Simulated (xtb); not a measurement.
## Run report: CH3AlS, frequency calculation

- system: CH3AlS, SMILES [CH2]1[AlH][S]1
- method: GFN1-xTB (xtb 6.7.1)

The geometry was optimised with GFN1-xTB.

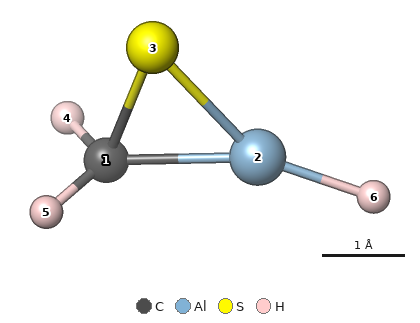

**Figure 1.** The structure (ball-and-stick view, seen at a tilt; atoms are numbered from 1 in the order of the input). Sticks mark near contacts.

## The input (mol.xyz)
```
6
start
C     -0.25666    -0.09425    -0.76635
Al     0.23549     0.50726     0.97837
S      0.52144    -1.50308     0.44900
H     -1.25107    -0.43171    -1.06448
H      0.37374    -0.04468    -1.65614
H      0.37705     1.56646     2.05960
```

## File detailed.inp
```
$hess
   sccacc=0.05
$end
```

Command:
```bash
xtb mol.xyz --gfn 1 --chrg 0 --input detailed.inp --hess -P 1 | tee out.txt
```

## The program's output
```
* xtb version 6.7.1
   ID    Z sym.   atoms
    1    6 C      1
    2   13 Al     2
    3   16 S      3
    4    1 H      4-6

           -------------------------------------------------
          |                Calculation Setup                |
           -------------------------------------------------

          program call               : xtb mol.xyz --gfn 1 --chrg 0 --input detailed.inp --hess -P 1
          coordinate file            : mol.xyz
          omp threads                :                     1

           -------------------------------------------------
          |                 G F N 1 - x T B                 |
           -------------------------------------------------

      * Hamiltonian:
        H0-scaling (s, p, d)           1.850000    2.250000    2.000000
        zeta-weighting                 0.000000
      * Dispersion:
        s8                             2.400000
        a1                             0.630000
        a2                             5.000000
        s9                             0.000000
      * Repulsion:
        kExp                           1.500000
        rExp                           1.000000
      * Coulomb:
        alpha                          2.000000
        third order                    atomic
        anisotropic                    false
      * Halogen bond correction:
        rad-scale                      1.300000
        damping                        0.440000

          ...................................................
          :                      SETUP                      :
          :.................................................:
          :  # basis functions                  30          :
          :  # atomic orbitals                  28          :
          :  # shells                           14          :
          :  # electrons                        16          :
          :  # halogen bonds                     0          :
          :  max. iterations                   250          :
          :  Hamiltonian                  GFN1-xTB          :
          :  restarted?                      false          :
          :  GBSA solvation                  false          :
          :  PC potential                    false          :
          :  electronic temp.          300.0000000     K    :
          :  accuracy                    1.0000000          :
          :  -> integral cutoff          0.2500000E+02      :
          :  -> integral neglect         0.1000000E-07      :
          :  -> SCF convergence          0.1000000E-05 Eh   :
          :  -> wf. convergence          0.2000000E-04 e    :
          :  Broyden damping             0.4000000          :
          :  net charge                          0          :
          :  unpaired electrons                  0          :
          ...................................................

 iter      E             dE          RMSdq      gap      omega  full diag
   1     -8.7296748 -0.872967E+01  0.681E+00    4.02       0.0  T
   2     -8.7378076 -0.813285E-02  0.401E+00    4.38       1.0  T
   3     -8.7287432  0.906441E-02  0.154E+00    4.17       1.0  T
   4     -8.7400021 -0.112589E-01  0.136E-01    4.32       1.0  T
   5     -8.7400637 -0.616500E-04  0.624E-02    4.33       1.0  T
   6     -8.7400703 -0.653108E-05  0.128E-02    4.32       3.2  T
   7     -8.7400705 -0.242583E-06  0.904E-04    4.32      45.2  T
   8     -8.7400705 -0.428106E-08  0.136E-04    4.32     299.1  T
   9     -8.7400705 -0.348699E-11  0.686E-06    4.32    5948.4  T

   *** convergence criteria satisfied after 9 iterations ***

         #    Occupation            Energy/Eh            Energy/eV
      -------------------------------------------------------------
         1        2.0000           -0.8387995             -22.8249
         2        2.0000           -0.6000641             -16.3286
         3        2.0000           -0.5338498             -14.5268
         4        2.0000           -0.5107607             -13.8985
         5        2.0000           -0.4740081             -12.8984
         6        2.0000           -0.4391217             -11.9491
         7        2.0000           -0.4020247             -10.9396
         8        2.0000           -0.3886641             -10.5761 (HOMO)
         9                         -0.2297763              -6.2525 (LUMO)
        10                         -0.2093940              -5.6979
        11                         -0.1336197              -3.6360
        12                         -0.0969100              -2.6371
        13                         -0.0950105              -2.5854
       ...                                ...                  ...
        28                          1.5095504              41.0770
      -------------------------------------------------------------
                  HL-Gap            0.1588877 Eh            4.3236 eV
             Fermi-level           -0.3092202 Eh           -8.4143 eV

 SCC (total)                   0 d,  0 h,  0 min,  0.015 sec
 SCC setup                      ...        0 min,  0.000 sec (  1.795%)
 Dispersion                     ...        0 min,  0.000 sec (  0.340%)
 classical contributions        ...        0 min,  0.000 sec (  0.157%)
 integral evaluation            ...        0 min,  0.003 sec ( 20.568%)
 iterations                     ...        0 min,  0.003 sec ( 22.702%)
 molecular gradient             ...        0 min,  0.008 sec ( 52.444%)
 printout                       ...        0 min,  0.000 sec (  1.838%)

         :::::::::::::::::::::::::::::::::::::::::::::::::::::
         ::                     SUMMARY                     ::
         :::::::::::::::::::::::::::::::::::::::::::::::::::::
         :: total energy              -8.675282549134 Eh    ::
         :: gradient norm              0.000037077450 Eh/a0 ::
         :: HOMO-LUMO gap              4.323555117240 eV    ::
         ::.................................................::
         :: SCC energy                -8.740070513805 Eh    ::
         :: -> electrostatic           0.007503233122 Eh    ::
         :: repulsion energy           0.066368363953 Eh    ::
         :: dispersion energy         -0.001580399282 Eh    ::
         :: halogen bond corr.         0.000000000000 Eh    ::
         :: add. restraining           0.000000000000 Eh    ::
         :: total charge              -0.000000000000 e     ::
         :::::::::::::::::::::::::::::::::::::::::::::::::::::

           -------------------------------------------------
          |                Numerical Hessian                |
           -------------------------------------------------
step length          :   0.00500
SCC accuracy         :   0.05000
Hessian scale factor :   1.00000
frozen atoms in %    :   0.00000    0
RMS gradient         :   0.00004
estimated CPU  time      0.01 min

writing file <hessian>.

 projected vibrational frequencies (cm⁻¹)
eigval :       -0.00    -0.00     0.00     0.00     0.00     0.00
eigval :      339.63   401.01   472.35   483.07   550.51   725.65
eigval :      897.48   935.83  1377.81  1751.52  2988.72  3014.55
           -------------------------------------------------
          |                Property Printout                |
           -------------------------------------------------

    * Orbital Energies and Occupations

         #    Occupation            Energy/Eh            Energy/eV
      -------------------------------------------------------------
         1        2.0000           -0.8387995             -22.8249
         2        2.0000           -0.6000641             -16.3286
         3        2.0000           -0.5338498             -14.5268
         4        2.0000           -0.5107607             -13.8985
         5        2.0000           -0.4740081             -12.8984
         6        2.0000           -0.4391218             -11.9491
         7        2.0000           -0.4020247             -10.9396
         8        2.0000           -0.3886641             -10.5761 (HOMO)
Molecule has the following symmetry elements: (sigma)
It seems to be the Cs point group
         9                         -0.2297763              -6.2525 (LUMO)
        10                         -0.2093941              -5.6979
        11                         -0.1336196              -3.6360
        12                         -0.0969099              -2.6371
        13                         -0.0950105              -2.5854
        14                         -0.0666745              -1.8143
        15                         -0.0601507              -1.6368
        16                         -0.0488592              -1.3295
        17                         -0.0159865              -0.4350
        18                          0.0001088               0.0030
        19                          0.0100870               0.2745
       ...                                ...                  ...
        28                          1.5095505              41.0770
      -------------------------------------------------------------
                  HL-Gap            0.1588877 Eh            4.3236 eV
             Fermi-level           -0.3092202 Eh           -8.4143 eV

  Mulliken/CM5 charges         n(s)   n(p)   n(d)
     1C    -0.14808 -0.20252   1.062  3.086  0.000
     2Al    0.33317  0.17809   1.224  1.028  0.415
     3S    -0.19059 -0.17879   1.870  4.329 -0.008
     4H     0.04009  0.09554   0.960  0.000  0.000
     5H     0.04009  0.09554   0.960  0.000  0.000
     6H    -0.07467  0.01214   1.075  0.000  0.000

Wiberg/Mayer (AO) data.
largest (>0.10) Wiberg bond orders for each atom

 ---------------------------------------------------------------------------
     #   Z sym  total        # sym  WBO       # sym  WBO       # sym  WBO
 ---------------------------------------------------------------------------
     1   6 C    3.831 --     2 Al   0.949     4 H    0.948     5 H    0.948
                             3 S    0.913
     2  13 Al   3.253 --     3 S    1.367     1 C    0.949     6 H    0.853
     3  16 S    2.371 --     2 Al   1.367     1 C    0.913
     4   1 H    1.010 --     1 C    0.948
     5   1 H    1.010 --     1 C    0.948
     6   1 H    0.996 --     2 Al   0.853
 ---------------------------------------------------------------------------

Topologies differ in total number of bonds
Writing topology from bond orders to xtbtopo.mol

 dipole moment from electron density (au)
     X       Y       Z
  -0.1400   1.1497   0.3674  total (Debye):    3.088

           -------------------------------------------------
          |               Frequency Printout                |
           -------------------------------------------------
 projected vibrational frequencies (cm⁻¹)
eigval :       -0.00    -0.00     0.00     0.00     0.00     0.00
eigval :      339.63   401.01   472.35   483.07   550.51   725.65
eigval :      897.48   935.83  1377.81  1751.52  2988.72  3014.55
 reduced masses (amu)
   1: 20.22   2: 28.52   3: 24.21   4: 26.01   5: 28.47   6: 10.36   7:  2.88   8:  7.15
   9: 18.14  10:  3.97  11: 20.87  12: 18.19  13:  1.96  14:  3.44  15:  2.11  16:  2.15
  17:  1.54  18:  2.07
 IR intensities (km·mol⁻¹)
   1:  1.77   2:  2.63   3:  0.85   4:  0.72   5:  2.69   6:  0.71   7: 67.56   8:265.13
   9: 47.16  10:137.62  11:  9.36  12: 33.96  13:  1.40  14:  2.70  15:  0.11  16:719.42
  17: 29.26  18: 22.35
 Raman intensities (Ä⁴*amu⁻¹)
   1:  0.00   2:  0.00   3:  0.00   4:  0.00   5:  0.00   6:  0.00   7:  0.00   8:  0.00
   9:  0.00  10:  0.00  11:  0.00  12:  0.00  13:  0.00  14:  0.00  15:  0.00  16:  0.00
  17:  0.00  18:  0.00
 output can be read by thermo (or use thermo option).
 writing <g98.out> molden fake output.
 recommended (thermochemical) frequency scaling factor: 1.0
           -------------------------------------------------
          |             Thermodynamic Functions             |
           -------------------------------------------------

cs  symmetry found (for desy threshold:  0.10E+00) used in thermo

          ...................................................
          :                      SETUP                      :
          :.................................................:
          :  # frequencies                          12      :
          :  # imaginary freq.                       0      :
          :  linear?                             false      :
          :  only rotor calc.                    false      :
          :  symmetry                               cs      :
          :  rotational number                       1      :
          :  scaling factor                  1.0000000      :
          :  rotor cutoff                   50.0000000 cm⁻¹ :
          :  imag. cutoff                  -20.0000000 cm⁻¹ :
          :.................................................:

    mode    ω/cm⁻¹     T·S(HO)/kcal·mol⁻¹    T·S(FR)/kcal·mol⁻¹   T·S(vib)
   ------------------------------------------------------------------------
   ------------------------------------------------------------------------

   temp. (K)  partition function   enthalpy   heat capacity  entropy
                                   cal/mol     cal/K/mol   cal/K/mol   J/K/mol
 298.15  VIB   2.04                  983.454      8.684      4.712
         ROT  0.413E+05              888.752      2.981     24.101
         INT  0.840E+05             1872.207     11.665     28.813
         TR   0.617E+27             1481.254      4.968     38.806
         TOT                        3353.4607    16.6328    67.6195   282.9201

       T/K    H(0)-H(T)+PV         H(T)/Eh          T*S/Eh         G(T)/Eh
   ------------------------------------------------------------------------
    298.15    0.534408E-02    0.370975E-01    0.321282E-01    0.496927E-02
   ------------------------------------------------------------------------

         :::::::::::::::::::::::::::::::::::::::::::::::::::::
         ::                  THERMODYNAMIC                  ::
         :::::::::::::::::::::::::::::::::::::::::::::::::::::
         :: total free energy          -8.670313277771 Eh   ::
         ::.................................................::
         :: total energy               -8.675282549134 Eh   ::
         :: zero point energy           0.031753410813 Eh   ::
         :: G(RRHO) w/o ZPVE           -0.026784139450 Eh   ::
         :: G(RRHO) contrib.            0.004969271363 Eh   ::
         :::::::::::::::::::::::::::::::::::::::::::::::::::::

           -------------------------------------------------
          | TOTAL ENERGY               -8.675282549134 Eh   |
          | TOTAL ENTHALPY             -8.638185058519 Eh   |
          | TOTAL FREE ENERGY          -8.670313277771 Eh   |
          | GRADIENT NORM               0.000037074295 Eh/α |
          | HOMO-LUMO GAP               4.323555642331 eV   |
           -------------------------------------------------

------------------------------------------------------------------------
------------------------------------------------------------------------
 total:
 *  cpu-time:     0 d,  0 h,  0 min,  0.338 sec
 * ratio c/w:     0.979 speedup
 SCF:
 *  cpu-time:     0 d,  0 h,  0 min,  0.011 sec
 * ratio c/w:     0.776 speedup
 analytical hessian:
 *  cpu-time:     0 d,  0 h,  0 min,  0.317 sec
 * ratio c/w:     0.988 speedup
```

## File vibspectrum
```
$vibrational spectrum
#  mode     symmetry     wave number   IR intensity    selection rules
#                         cm**(-1)      (km*mol⁻¹)        IR
     1                      -0.00         0.00000          -
     2                      -0.00         0.00000          -
     3                       0.00         0.00000          -
     4                       0.00         0.00000          -
     5                       0.00         0.00000          -
     6                       0.00         0.00000          -
     7        a            339.63        67.55849         YES
     8        a            401.01       265.13119         YES
     9        a            472.35        47.16253         YES
    10        a            483.07       137.61752         YES
    11        a            550.51         9.36300         YES
    12        a            725.65        33.96070         YES
    13        a            897.48         1.39630         YES
    14        a            935.83         2.69557         YES
    15        a           1377.81         0.10799         YES
    16        a           1751.52       719.41679         YES
    17        a           2988.72        29.25923         YES
    18        a           3014.55        22.35307         YES
$end
```

## Standard error
```
normal termination of xtb
```

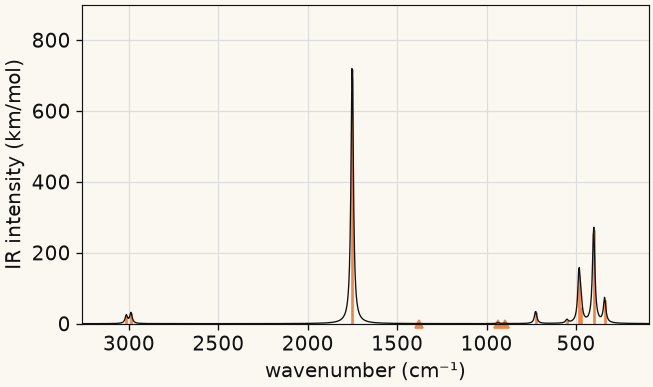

**Figure 2.** Harmonic infrared spectrum, unscaled: sticks (degenerate modes added up, dark ones marked on the axis) with a Lorentzian envelope of 16 cm⁻¹ full width, scaled to the tallest stick. 12 modes from 340 to 3015 cm⁻¹, none imaginary. The strongest line is at 1752 cm⁻¹ (719 km/mol). All modes, in cm⁻¹ (km/mol): 340 (68), 401 (265), 472 (47), 483 (138), 551 (9.4), 726 (34), 897 (1.4), 936 (2.7), 1378 (0.1), 1752 (719), 2989 (29), 3015 (22).

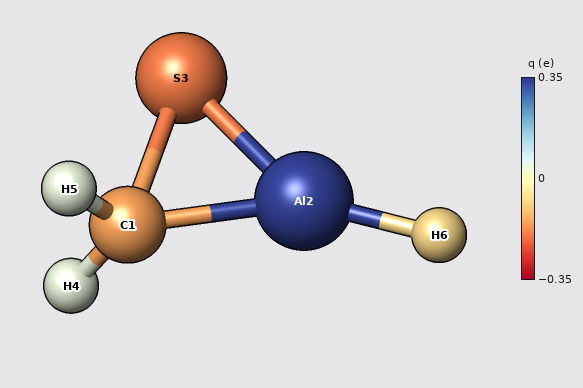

**Figure 3.** Mulliken charges, as the colour of each atom (ball-and-stick view, seen at a tilt; atoms are numbered from 1 in the order of the input). By element: C −0.15, Al +0.33, S −0.19 and H −0.07 to +0.04 e.

## Results in brief

| quantity | value |
| --- | --- |
| outcome | converged |
| electrons treated | 16 |
| total energy | −8.675283 hartree |
| dispersion energy | −0.001580 hartree |
| basis functions | 30 |
| HOMO | −10.58 eV |
| LUMO | −6.25 eV |
| zero-point energy | 0.031753 hartree |
| dipole moment | 3.09 D |
| wavenumbers, lowest and highest | 340 and 3015 cm⁻¹ |
| hardware | 1 thread of Intel Xeon @ 2.70GHz, 189 GiB of memory available, shared host |
| peak memory | 0.07 GiB |

## Remarks

Settings noted for this run: method = gfn1-xtb; task = frequencies; x = {"hess_scc_accuracy": 0.05}; geo = {"prev": "A"}.
